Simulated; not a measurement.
# What relaxation does to 80GeO₂–20K₂O (mol %) glass

An 80GeO₂–20K₂O (mol %) glass at 3.33 g/cm³. 105 atoms were melted at 4000 K with the pair potential of Pedone and co-workers (2006) and cooled to 300 K at 10 K/ps. After that the atoms were relaxed with PBE in the fixed cell. At this density PBE finds a pressure of −1.6 GPa: the cell would rather shrink. The plots compare the cell that the potential left with the relaxed one, as smoothed shares.

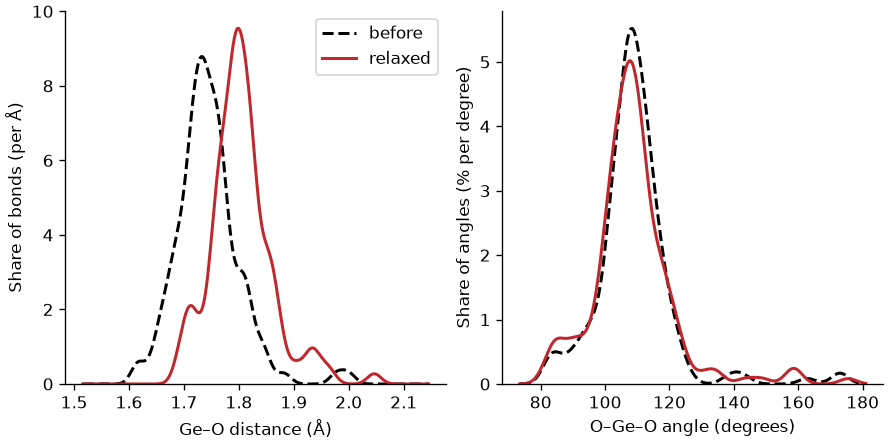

The mean Ge–O bond goes from 1.745 to 1.805 Å. The O–Ge–O angles average 109.0° before and 108.7° after, with standard deviations of 12.2° and 13.1°. The relaxation frees 124 meV per atom; the start was a snapshot at 300 K, so about 39 meV of it is heat, and part of the first spread is thermal motion. One of the 28 Ge atoms ends with another number of O neighbours.

Values given without a source come from calculations.

Run times and hardware (PBE, K2Ge4O9, 105 atoms, k-mesh 1×1×1, cutoff 420 eV), all on 4 threads of Arm Neoverse V1, shared host:

| run | wall time |
| --- | --- |
| SCF and DOS | 48 s |
| relaxation of atoms | 7.1 min |
